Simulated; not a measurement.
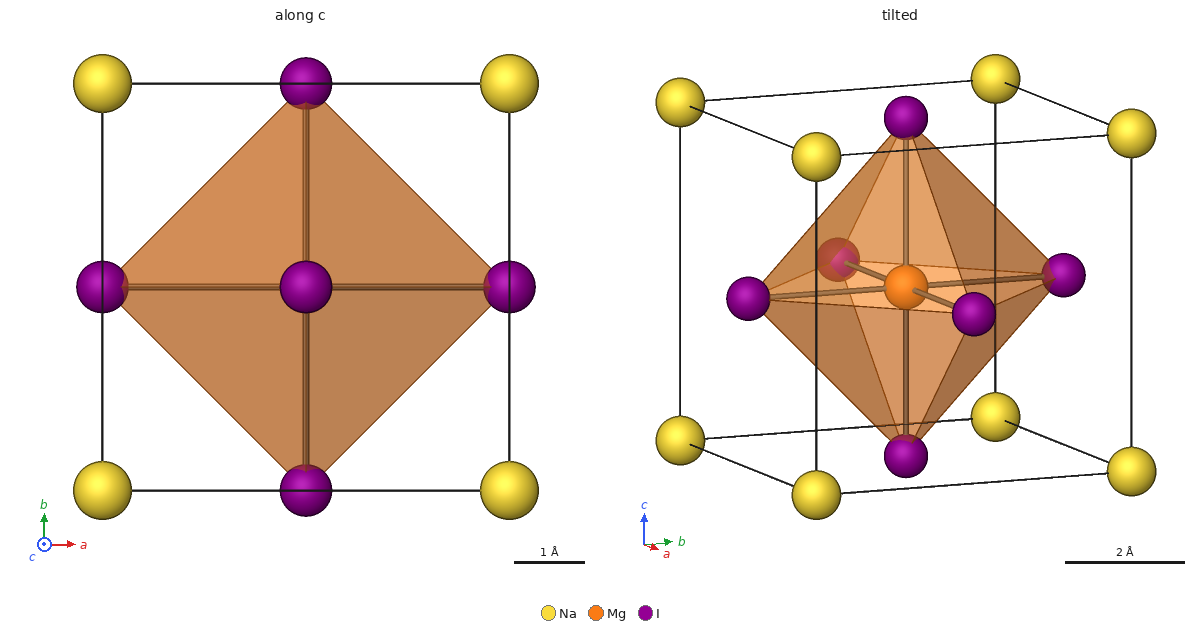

This polyhedral model is shown along the c axis and slightly off an axis. The lines enclose the simulation cell; boundary atoms appear with their images.

The program read this input:
```yaml
crystal:
  lattice:
    - [5.815, 0.0, 0.0]
    - [0.0, 5.815, 0.0]
    - [0.0, 0.0, 5.815]
  atoms:
    - { symbol: Na, position: [0.0, 0.0, 0.0] }
    - { symbol: Mg, position: [0.5, 0.5, 0.5] }
    - { symbol: I, position: [0.5, 0.5, 0.0] }
    - { symbol: I, position: [0.5, 0.0, 0.5] }
    - { symbol: I, position: [0.0, 0.5, 0.5] }
basis:
  ecutwfc: 420
kpoints:
  mp_grid: { grid: [6, 6, 6] }
hamiltonian:
  xc: pbesol
scf:
  occupations: { method: gaussian, width: 0.02 }
output:
  forces: true
  stress: true
  eigenvalues: true
```
Run as:
```sh
dft run input.yaml --threads 1 --pin off --max-ram 1228MiB --backend cpu --events-out ev --progress --plain --runs-dir out
```

Theory: DFT PBEsol, scalar-relativistic, plane waves, PAW. Numerical settings: a cutoff energy of 420 eV, the zone sampled with 6×6×6 points, Gaussian smearing of 0.02 eV, no spin polarisation.

> Does it come out as a metal, or with a gap?

A semiconductor at this level, with a gap of 1.15 eV on the k-mesh (the true edges may lie between mesh points, so the gap can be somewhat smaller).

> Give the pressure and its sign.

The computed pressure is -0.9 GPa (stretched: it would shrink).

It goes back to a structure type filled with these elements by a generator (whether the compound takes this form wasn't checked). Earlier steps of the study may have refined or changed the cell and positions. It went into a calculation with the program.

Timing: the PBEsol single point behind this (5 atoms in its input) took 18 s of wall time on one thread (processor not recorded). The program was a development build.
